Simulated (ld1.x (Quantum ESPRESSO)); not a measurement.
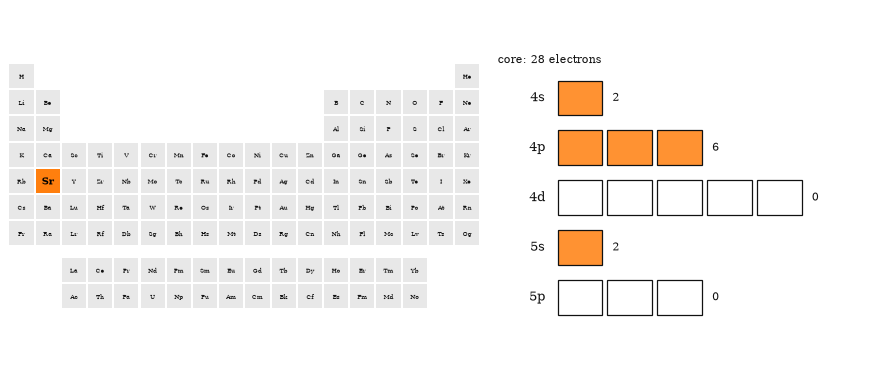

Figure 1. Left, the place of strontium in the periodic table; right, the valence shells of the reference configuration: a box for each of the 2l + 1 orbitals, shaded by the share of the shell that is filled, with the electron count at the right.

## Pseudopotential generation: Sr (part 1 of 2)

Strontium (Sr, Z = 38), core [Ar] 3d10, reference valence 4s2 4p6 4d0 5s2 5p0, valence charge 10. Computed at this level: TM potential, PBE, scalar-relativistic, made with ld1.x (Quantum ESPRESSO) 7.5.

### The input
```
 &input
   title='Sr', zed=38., rel=1, dft='PBE', iswitch=3,
   config='[Kr] 4d0 4f-2 5s2 5p0',
   nld=4, rlderiv=4.10, eminld=-5.0, emaxld=5.0, deld=0.02
 /
 &inputp
   pseudotype=2, tm=.true., lloc=0,
   nlcc=.true., rcore=0.54,
   file_pseudopw='Sr.UPF', file_wfcaegen='ae.wfc', file_wfcncgen='nc.wfc', file_beta='beta', file_chi='chi'
 /
4
4P  2  1   6.00   0.00  2.20  2.20  0.0
4D  3  2   0.00   0.00  3.80  3.80  0.0
4F  4  3  -2.00  -0.10  3.40  3.40  0.0
4S  1  0   2.00   0.00  1.20  1.20  0.0
 &test
   configts(1)='4s2 4p6 4d0 5s2 5p0'
 /
```

### Input of the test run
```
 &input
   title='Sr', zed=38., rel=1, dft='PBE', iswitch=2,
   config='[Kr] 4d0 4f-2 5s2 5p0'
 /
 &test
   file_pseudo='Sr.UPF', nconf=8,
   configts(1)='4s2 4p6 4d0 5s2 5p0',
   configts(2)='4s2 4p6 4d0 5s1 5p0',
   configts(3)='4s2 4p6 4d0 5s0 5p0',
   configts(4)='4s2 4p6 4d0 5s1.5 5p0',
   configts(5)='4s2 4p6 4d1 5s0 5p0',
   configts(6)='4s2 4p6 4d0.5 5s1.5 5p0',
   configts(7)='4s2 4p5 4d0 5s2 5p0',
   configts(8)='4s2 4p6 4d1 5s1 5p0'
 /
```

Hardware: 1 CPU thread, shared host.

Launched with:
```bash
ld1.x < Sr.in > Sr.out
```

### Output
```
     Program LD1 v.7.5
     --------------------------- All-electron run ----------------------------

     Sr
     scalar relativistic calculation

     atomic number is 38.00
     dft =PBE   lsd =0 sic =0 latt =0  beta=0.20 tr2=1.0E-14
     Exchange-correlation= PBE
                           (   1   4   3   4   0   0   0)
     mesh =1221 r(mesh) = 100.72700 a.u. xmin = -7.00 dx = 0.01250
     1 Ry =  13.60569312 eV, c = 137.03599908

     n l     nl                  e(Ry)          e(Ha)          e(eV)
     1 0     1S 1( 2.00)     -1171.3786      -585.6893    -15937.4181
     2 0     2S 1( 2.00)      -158.6122       -79.3061     -2158.0285
     2 1     2P 1( 6.00)      -140.9331       -70.4665     -1917.4921
     3 0     3S 1( 2.00)       -24.5324       -12.2662      -333.7798
     3 1     3P 1( 6.00)       -18.8270        -9.4135      -256.1538
     4 0     4S 1( 2.00)        -3.0061        -1.5030       -40.9001
     4 1     4P 1( 6.00)        -1.6774        -0.8387       -22.8219
     3 2     3D 1(10.00)        -9.4090        -4.7045      -128.0157
     4 2     4D 1( 0.00)        -0.0942        -0.0471        -1.2814
     5 0     5S 1( 2.00)        -0.2592        -0.1296        -3.5260
     5 1     5P 1( 0.00)        -0.0944        -0.0472        -1.2843

     final scf error:  6.2E-15 reached in  32 iterations

     Etot =   -6358.990249 Ry,   -3179.495124 Ha,  -86518.469900 eV

     Ekin =    6521.055645 Ry,    3260.527822 Ha,   88723.481941 eV
     Encl =  -15314.343636 Ry,   -7657.171818 Ha, -208362.259894 eV
     Eh   =    2644.142363 Ry,    1322.071181 Ha,   35975.389561 eV
     Exc  =    -209.844620 Ry,    -104.922310 Ha,   -2855.081508 eV

     normalization and overlap integrals

     s(1S/1S) =  1.000000  <r> =   0.0392  <r2> =    0.0021  r(max) =   0.0257
     s(2S/2S) =  1.000000  <r> =   0.1725  <r2> =    0.0351  r(max) =   0.1459
     s(2P/2P) =  1.000000  <r> =   0.1504  <r2> =    0.0277  r(max) =   0.1165
     s(3S/3S) =  1.000000  <r> =   0.4920  <r2> =    0.2779  r(max) =   0.4382
     s(3P/3P) =  1.000000  <r> =   0.4985  <r2> =    0.2901  r(max) =   0.4328
     s(4S/4S) =  1.000000  <r> =   1.3570  <r2> =    2.0936  r(max) =   1.1911
     s(4P/4P) =  1.000000  <r> =   1.5674  <r2> =    2.8342  r(max) =   1.3330
     s(3D/3D) =  1.000000  <r> =   0.4983  <r2> =    0.3028  r(max) =   0.3772
     s(4D/4D) =  1.000000  <r> =   3.5366  <r2> =   16.3130  r(max) =   2.1168
     s(5S/5S) =  1.000000  <r> =   4.3329  <r2> =   21.4037  r(max) =   3.7151
     s(5P/5P) =  1.000000  <r> =   5.9219  <r2> =   40.4549  r(max) =   4.8303

     ------------------------ End of All-electron run ------------------------

     --------------------- Generating NC pseudopotential ---------------------

      Generating local pot.: lloc=0, matching radius rcloc =   1.2000

      Computing core charge for nlcc:

       r > 0.54 : true rho core
       r < 0.54 : rho core = a sin(br)/r    a=  85.89  b=   4.46

      Integrated core pseudo-charge :  19.14

      Wfc   4P  rcut= 2.198  Using Troullier-Martins method

      Wfc   4D  rcut= 3.809  Using Troullier-Martins method

      Wfc   4F  rcut= 3.362  Using Troullier-Martins method

     ------------------- End of pseudopotential generation -------------------

     --------------------------- All-electron run ----------------------------

     Sr
     scalar relativistic calculation

     atomic number is 38.00
     dft =PBE   lsd =0 sic =0 latt =0  beta=0.20 tr2=1.0E-14
     Exchange-correlation= PBE
                           (   1   4   3   4   0   0   0)
     mesh =1221 r(mesh) = 100.72700 a.u. xmin = -7.00 dx = 0.01250
     1 Ry =  13.60569312 eV, c = 137.03599908

     n l     nl                  e(Ry)          e(Ha)          e(eV)
     1 0     1S 1( 2.00)     -1171.3786      -585.6893    -15937.4181
     2 0     2S 1( 2.00)      -158.6122       -79.3061     -2158.0285
     2 1     2P 1( 6.00)      -140.9331       -70.4665     -1917.4921
     3 0     3S 1( 2.00)       -24.5324       -12.2662      -333.7798
     3 1     3P 1( 6.00)       -18.8270        -9.4135      -256.1538
     4 0     4S 1( 2.00)        -3.0061        -1.5030       -40.9001
     4 1     4P 1( 6.00)        -1.6774        -0.8387       -22.8219
     3 2     3D 1(10.00)        -9.4090        -4.7045      -128.0157
     4 2     4D 1( 0.00)        -0.0942        -0.0471        -1.2814
     5 0     5S 1( 2.00)        -0.2592        -0.1296        -3.5260
     5 1     5P 1( 0.00)        -0.0944        -0.0472        -1.2843

     final scf error:  6.2E-15 reached in  32 iterations

     Etot =   -6358.990249 Ry,   -3179.495124 Ha,  -86518.469900 eV

     Ekin =    6521.055645 Ry,    3260.527822 Ha,   88723.481941 eV
     Encl =  -15314.343636 Ry,   -7657.171818 Ha, -208362.259894 eV
     Eh   =    2644.142363 Ry,    1322.071181 Ha,   35975.389561 eV
     Exc  =    -209.844620 Ry,    -104.922310 Ha,   -2855.081508 eV

     normalization and overlap integrals

     s(1S/1S) =  1.000000  <r> =   0.0392  <r2> =    0.0021  r(max) =   0.0257
     s(2S/2S) =  1.000000  <r> =   0.1725  <r2> =    0.0351  r(max) =   0.1459
     s(2P/2P) =  1.000000  <r> =   0.1504  <r2> =    0.0277  r(max) =   0.1165
     s(3S/3S) =  1.000000  <r> =   0.4920  <r2> =    0.2779  r(max) =   0.4382
     s(3P/3P) =  1.000000  <r> =   0.4985  <r2> =    0.2901  r(max) =   0.4328
     s(4S/4S) =  1.000000  <r> =   1.3570  <r2> =    2.0936  r(max) =   1.1911
     s(4P/4P) =  1.000000  <r> =   1.5674  <r2> =    2.8342  r(max) =   1.3330
     s(3D/3D) =  1.000000  <r> =   0.4983  <r2> =    0.3028  r(max) =   0.3772
     s(4D/4D) =  1.000000  <r> =   3.5366  <r2> =   16.3130  r(max) =   2.1168
     s(5S/5S) =  1.000000  <r> =   4.3329  <r2> =   21.4037  r(max) =   3.7151
     s(5P/5P) =  1.000000  <r> =   5.9219  <r2> =   40.4549  r(max) =   4.8303

     ------------------------ End of All-electron run ------------------------

     Computing logarithmic derivative in   4.08035

       Warning: n=3, l=1 expected 1 nodes, found 2
       Setting wfc to zero for this iteration
       (This warning will only be printed once per wavefunction)

     Computing logarithmic derivative in   4.08035
     Computing the partial wave expansion
       no projector for channel:   0
     R is outside the sphere for l=    1 j= 0.00
     R is outside the sphere for l=    2 j= 0.00
     R is outside the sphere for l=    3 j= 0.00

     ---------------------- Testing the pseudopotential ----------------------

     Sr
     scalar relativistic calculation

     atomic number is 38.00   valence charge is 10.00
     dft =PBE   lsd =0 sic =0 latt =0  beta=0.20 tr2=1.0E-14
     mesh =1221 r(mesh) = 100.72700 xmin = -7.00 dx = 0.01250

     n l     nl             e AE (Ry)        e PS (Ry)    De AE-PS (Ry)
     1 0     4S   1( 2.00)       -3.00610       -3.00614        0.00004
     2 1     4P   1( 6.00)       -1.67738       -1.67738        0.00000
     3 2     4D   1( 0.00)       -0.09418       -0.09418       -0.00000
     2 0     5S   1( 2.00)       -0.25916       -0.26095        0.00179
     3 1     5P   1( 0.00)       -0.09440       -0.09440        0.00000

     eps = 8.5E-15  iter = 16

     Etot =   -6358.990249 Ry,   -3179.495124 Ha,  -86518.469900 eV
     Etotps =  -121.078641 Ry,     -60.539320 Ha,   -1647.358831 eV

     Ekin =      17.783180 Ry,       8.891590 Ha,     241.952494 eV
     Encl =    -115.887758 Ry,     -57.943879 Ha,   -1576.733276 eV
     Ehrt =      47.473853 Ry,      23.736927 Ha,     645.914681 eV
     Ecxc =     -69.430635 Ry,     -34.715318 Ha,    -944.651915 eV
     (Ecc =     -58.956348 Ry,     -29.478174 Ha,    -802.141978 eV)
     Epseu=      -1.017281 Ry,      -0.508641 Ha,     -13.840816 eV

     ---------------------- End of pseudopotential test ----------------------
```

### Output of the test run (extracts)
```
     ---------------------- Testing the pseudopotential ----------------------

     Sr
     scalar relativistic calculation

     atomic number is 38.00   valence charge is 10.00
     dft =PBE   lsd =0 sic =0 latt =0  beta=0.20 tr2=1.0E-14
     mesh =1221 r(mesh) = 100.72700 xmin = -7.00 dx = 0.01250

     n l     nl             e AE (Ry)        e PS (Ry)    De AE-PS (Ry)
     1 0     4S   1( 2.00)       -3.00610       -3.00614        0.00004
     2 1     4P   1( 6.00)       -1.67738       -1.67738        0.00000
     3 2     4D   1( 0.00)       -0.09418       -0.09418       -0.00000
     2 0     5S   1( 2.00)       -0.25916       -0.26095        0.00179
     3 1     5P   1( 0.00)       -0.09440       -0.09440        0.00000

     eps = 5.7E-15  iter = 17

     Etot =   -6358.990249 Ry,   -3179.495124 Ha,  -86518.469900 eV
     Etotps =  -121.078640 Ry,     -60.539320 Ha,   -1647.358814 eV

     Ekin =      17.783181 Ry,       8.891591 Ha,     241.952509 eV
     Encl =    -115.887758 Ry,     -57.943879 Ha,   -1576.733271 eV
     Ehrt =      47.473853 Ry,      23.736927 Ha,     645.914676 eV
     Ecxc =     -69.430635 Ry,     -34.715318 Ha,    -944.651913 eV
     (Ecc =     -58.956348 Ry,     -29.478174 Ha,    -802.141978 eV)
     Epseu=      -1.017281 Ry,      -0.508641 Ha,     -13.840815 eV

     ---------------------- End of pseudopotential test ----------------------

     ---------------------- Testing the pseudopotential ----------------------

     Sr
     scalar relativistic calculation

     atomic number is 38.00   valence charge is 10.00
     dft =PBE   lsd =0 sic =0 latt =0  beta=0.20 tr2=1.0E-14
     mesh =1221 r(mesh) = 100.72700 xmin = -7.00 dx = 0.01250

     n l     nl             e AE (Ry)        e PS (Ry)    De AE-PS (Ry)
     1 0     4S   1( 2.00)       -3.47143       -3.47849        0.00705  !
     2 1     4P   1( 6.00)       -2.13981       -2.14703        0.00722  !
     3 2     4D   1( 0.00)       -0.49904       -0.51201        0.01297  !
     2 0     5S   1( 1.00)       -0.61357       -0.63899        0.02542  !
     3 1     5P   1( 0.00)       -0.39857       -0.39857        0.00000

     eps = 7.8E-16  iter = 12

     Etot =   -6358.557701 Ry,   -3179.278851 Ha,  -86512.584789 eV
     Etotps =  -120.633398 Ry,     -60.316699 Ha,   -1641.300989 eV
     dEtot_ae =       0.432548 Ry
     dEtot_ps =       0.445242 Ry,   Delta E=      -0.012694 Ry

     Ekin =      17.580126 Ry,       8.790063 Ha,     239.189805 eV
     Encl =    -111.177248 Ry,     -55.588624 Ha,   -1512.643519 eV
     Ehrt =      43.092060 Ry,      21.546030 Ha,     586.297347 eV
     Ecxc =     -69.065737 Ry,     -34.532869 Ha,    -939.687227 eV
     (Ecc =     -58.956348 Ry,     -29.478174 Ha,    -802.141978 eV)
     Epseu=      -1.062599 Ry,      -0.531300 Ha,     -14.457396 eV

     ---------------------- End of pseudopotential test ----------------------

     ---------------------- Testing the pseudopotential ----------------------

     Sr
     scalar relativistic calculation

     atomic number is 38.00   valence charge is 10.00
     dft =PBE   lsd =0 sic =0 latt =0  beta=0.20 tr2=1.0E-14
     mesh =1221 r(mesh) = 100.72700 xmin = -7.00 dx = 0.01250

     n l     nl             e AE (Ry)        e PS (Ry)    De AE-PS (Ry)
     1 0     4S   1( 2.00)       -4.02216       -4.02979        0.00763  !
     2 1     4P   1( 6.00)       -2.68392       -2.69334        0.00942  !
     3 2     4D   1( 0.00)       -0.97686       -1.00051        0.02365  !
     2 0     5S   1( 0.00)       -0.99935       -1.06254        0.06320  !
     3 1     5P   1( 0.00)       -0.72096       -0.72096        0.00000

     eps = 1.9E-16  iter =  9

     Etot =   -6357.748724 Ry,   -3178.874362 Ha,  -86501.578090 eV
     Etotps =  -119.785599 Ry,     -59.892799 Ha,   -1629.766096 eV
     dEtot_ae =       1.241525 Ry
     dEtot_ps =       1.293041 Ry,   Delta E=      -0.051516 Ry

     Ekin =      17.216273 Ry,       8.608137 Ha,     234.239330 eV
     Encl =    -105.638225 Ry,     -52.819112 Ha,   -1437.281268 eV
     Ehrt =      38.451818 Ry,      19.225909 Ha,     523.163640 eV
     Ecxc =     -68.665449 Ry,     -34.332724 Ha,    -934.241021 eV
     (Ecc =     -58.956348 Ry,     -29.478174 Ha,    -802.141978 eV)
     Epseu=      -1.150017 Ry,      -0.575008 Ha,     -15.646777 eV

     ---------------------- End of pseudopotential test ----------------------

     ---------------------- Testing the pseudopotential ----------------------

     Sr
     scalar relativistic calculation

     atomic number is 38.00   valence charge is 10.00
     dft =PBE   lsd =0 sic =0 latt =0  beta=0.20 tr2=1.0E-14
     mesh =1221 r(mesh) = 100.72700 xmin = -7.00 dx = 0.01250

     n l     nl             e AE (Ry)        e PS (Ry)    De AE-PS (Ry)
     1 0     4S   1( 2.00)       -3.22695       -3.23084        0.00389
     2 1     4P   1( 6.00)       -1.89714       -1.90100        0.00387
     3 2     4D   1( 0.00)       -0.28596       -0.29245        0.00649  !
     2 0     5S   1( 1.50)       -0.43071       -0.44289        0.01218  !
     3 1     5P   1( 0.00)       -0.24050       -0.24050        0.00000

     eps = 5.6E-15  iter = 15

     Etot =   -6358.818329 Ry,   -3179.409165 Ha,  -86516.130813 eV
     Etotps =  -120.903344 Ry,     -60.451672 Ha,   -1644.973792 eV
     dEtot_ae =       0.171920 Ry
     dEtot_ps =       0.175296 Ry,   Delta E=      -0.003376 Ry

     Ekin =      17.701731 Ry,       8.850865 Ha,     240.844315 eV
     Encl =    -113.651021 Ry,     -56.825511 Ha,   -1546.300916 eV
     Ehrt =      45.336699 Ry,      22.668350 Ha,     616.837217 eV
     Ecxc =     -69.255485 Ry,     -34.627743 Ha,    -942.268877 eV
     (Ecc =     -58.956348 Ry,     -29.478174 Ha,    -802.141978 eV)
     Epseu=      -1.035267 Ry,      -0.517634 Ha,     -14.085531 eV

     ---------------------- End of pseudopotential test ----------------------

     ---------------------- Testing the pseudopotential ----------------------

     Sr
     scalar relativistic calculation

     atomic number is 38.00   valence charge is 10.00
     dft =PBE   lsd =0 sic =0 latt =0  beta=0.20 tr2=1.0E-14
     mesh =1221 r(mesh) = 100.72700 xmin = -7.00 dx = 0.01250

     n l     nl             e AE (Ry)        e PS (Ry)    De AE-PS (Ry)
     1 0     4S   1( 2.00)       -3.32041       -3.34574        0.02533  !
     2 1     4P   1( 6.00)       -1.99911       -2.02298        0.02387  !
     3 2     4D   1( 1.00)       -0.40920       -0.43802        0.02881  !
     2 0     5S   1( 0.00)       -0.55275       -0.59164        0.03889  !
     3 1     5P   1( 0.00)       -0.35334       -0.35334        0.00000

     eps = 3.4E-15  iter = 11

     Etot =   -6358.428050 Ry,   -3179.214025 Ha,  -86510.820795 eV
     Etotps =  -120.492238 Ry,     -60.246119 Ha,   -1639.380418 eV
     dEtot_ae =       0.562199 Ry
     dEtot_ps =       0.586401 Ry,   Delta E=      -0.024202 Ry

     Ekin =      18.238586 Ry,       9.119293 Ha,     248.148609 eV
     Encl =    -112.655937 Ry,     -56.327968 Ha,   -1532.762107 eV
     Ehrt =      44.236477 Ry,      22.118239 Ha,     601.867933 eV
     Ecxc =     -69.188886 Ry,     -34.594443 Ha,    -941.362749 eV
     (Ecc =     -58.956348 Ry,     -29.478174 Ha,    -802.141978 eV)
     Epseu=      -1.122479 Ry,      -0.561239 Ha,     -15.272103 eV

     ---------------------- End of pseudopotential test ----------------------

     ---------------------- Testing the pseudopotential ----------------------

     Sr
     scalar relativistic calculation

     atomic number is 38.00   valence charge is 10.00
     dft =PBE   lsd =0 sic =0 latt =0  beta=0.20 tr2=1.0E-14
     mesh =1221 r(mesh) = 100.72700 xmin = -7.00 dx = 0.01250

     n l     nl             e AE (Ry)        e PS (Ry)    De AE-PS (Ry)
     1 0     4S   1( 2.00)       -2.96274       -2.96564        0.00290
     2 1     4P   1( 6.00)       -1.63769       -1.64005        0.00235
     3 2     4D   1( 0.50)       -0.07617       -0.07817        0.00199
     2 0     5S   1( 1.50)       -0.24765       -0.25165        0.00400
     3 1     5P   1( 0.00)       -0.09002       -0.09002        0.00000

     eps = 4.9E-15  iter = 15

     Etot =   -6358.906033 Ry,   -3179.453017 Ha,  -86517.324087 eV
     Etotps =  -120.993450 Ry,     -60.496725 Ha,   -1646.199747 eV
     dEtot_ae =       0.084216 Ry
     dEtot_ps =       0.085190 Ry,   Delta E=      -0.000974 Ry

     Ekin =      18.036815 Ry,       9.018408 Ha,     245.403375 eV
     Encl =    -116.345039 Ry,     -58.172519 Ha,   -1582.954896 eV
     Ehrt =      47.822044 Ry,      23.911022 Ha,     650.652061 eV
     Ecxc =     -69.461601 Ry,     -34.730800 Ha,    -945.073223 eV
     (Ecc =     -58.956348 Ry,     -29.478174 Ha,    -802.141978 eV)
     Epseu=      -1.045670 Ry,      -0.522835 Ha,     -14.227063 eV

     ---------------------- End of pseudopotential test ----------------------

     ---------------------- Testing the pseudopotential ----------------------

     Sr
     scalar relativistic calculation

     atomic number is 38.00   valence charge is 10.00
     dft =PBE   lsd =0 sic =0 latt =0  beta=0.20 tr2=1.0E-14
     mesh =1221 r(mesh) = 100.72700 xmin = -7.00 dx = 0.01250

     n l     nl             e AE (Ry)        e PS (Ry)    De AE-PS (Ry)
     1 0     4S   1( 2.00)       -3.87648       -3.85991       -0.01657  !
     2 1     4P   1( 5.00)       -2.50506       -2.49568       -0.00937  !
     3 2     4D   1( 0.00)       -0.72206       -0.70710       -0.01495  !
     2 0     5S   1( 2.00)       -0.73514       -0.74171        0.00657  !
     3 1     5P   1( 0.00)       -0.48073       -0.48073        0.00000

     eps = 7.6E-15  iter = 15

     Etot =   -6356.909588 Ry,   -3178.454794 Ha,  -86490.161059 eV
     Etotps =  -119.000771 Ry,     -59.500386 Ha,   -1619.087973 eV
     dEtot_ae =       2.080661 Ry
     dEtot_ps =       2.077868 Ry,   Delta E=       0.002793 Ry

     Ekin =      17.060820 Ry,       8.530410 Ha,     232.124283 eV
     Encl =    -105.754498 Ry,     -52.877249 Ha,   -1438.863245 eV
     Ehrt =      40.034072 Ry,      20.017036 Ha,     544.691295 eV
     Ecxc =     -68.685853 Ry,     -34.342927 Ha,    -934.518640 eV
     (Ecc =     -58.956348 Ry,     -29.478174 Ha,    -802.141978 eV)
     Epseu=      -1.655312 Ry,      -0.827656 Ha,     -22.521666 eV

     ---------------------- End of pseudopotential test ----------------------

     ---------------------- Testing the pseudopotential ----------------------

     Sr
     scalar relativistic calculation

     atomic number is 38.00   valence charge is 10.00
     dft =PBE   lsd =0 sic =0 latt =0  beta=0.20 tr2=1.0E-14
     mesh =1221 r(mesh) = 100.72700 xmin = -7.00 dx = 0.01250

     n l     nl             e AE (Ry)        e PS (Ry)    De AE-PS (Ry)
     1 0     4S   1( 2.00)       -2.93437       -2.93753        0.00315
     2 1     4P   1( 6.00)       -1.61214       -1.61445        0.00231
     3 2     4D   1( 1.00)       -0.06696       -0.06955        0.00259
     2 0     5S   1( 1.00)       -0.24182       -0.24728        0.00546  !
     3 1     5P   1( 0.00)       -0.08957       -0.08957        0.00000

     eps = 6.0E-15  iter = 13

     Etot =   -6358.819402 Ry,   -3179.409701 Ha,  -86516.145411 eV
     Etotps =  -120.905565 Ry,     -60.452782 Ha,   -1645.004011 eV
     dEtot_ae =       0.170847 Ry
     dEtot_ps =       0.173075 Ry,   Delta E=      -0.002228 Ry

     Ekin =      18.252795 Ry,       9.126398 Ha,     248.341933 eV
     Encl =    -116.665169 Ry,     -58.332584 Ha,   -1587.310484 eV
     Ehrt =      48.062417 Ry,      24.031208 Ha,     653.922491 eV
     Ecxc =     -69.482953 Ry,     -34.741477 Ha,    -945.363741 eV
     (Ecc =     -58.956348 Ry,     -29.478174 Ha,    -802.141978 eV)
     Epseu=      -1.072655 Ry,      -0.536327 Ha,     -14.594210 eV

     ---------------------- End of pseudopotential test ----------------------
```

(Continued in part 2.) Outcome of the run: generated, with a ghost state; ld1.x warns of wrong node counts.

Cost: the run behind this took 1.9 s (wall time) on one thread (processor not recorded).
